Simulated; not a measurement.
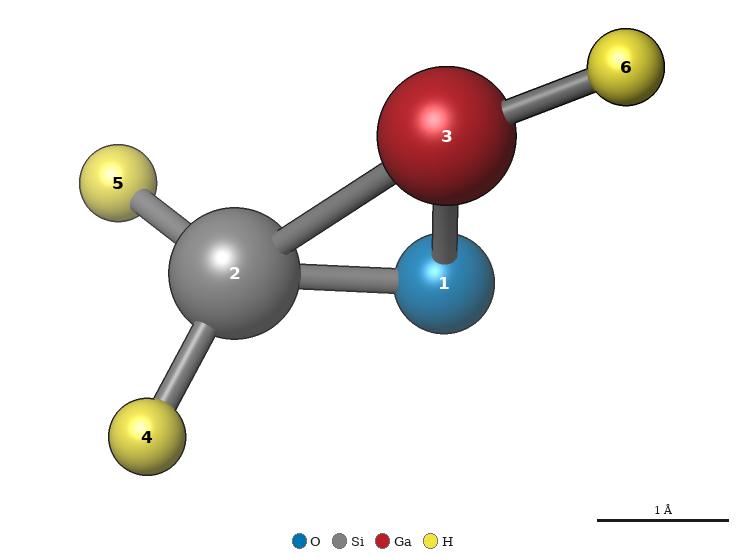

The picture comes from a calculation with the program.

Orthographic view. Atoms fade into the background with distance from the viewer. The species has charge +1 and is a spin doublet. Geometry: the geometry of the neutral molecule.

Give the geometry as a Z-matrix, atoms in numerical order, with these reference atoms: 2 to 1; 3 to 1, 2; 4 to 2, 1, 3; 5 to 2, 4, 1; 6 to 3, 1, 2.

```
O  
Si   1   1.645
Ga   1   1.911   2    79.0
H    2   1.488   1   117.7   3  -113.5
H    2   1.488   4   108.6   1   136.9
H    3   1.554   1   118.2   2   180.0
```

Cost: the PBE-D4/def2-TZVPP run behind this (6 atoms in its input) needed 3.2 s of wall time on 2 threads of Intel Xeon at 2.6 GHz. The host was shared, and the program was a development build.
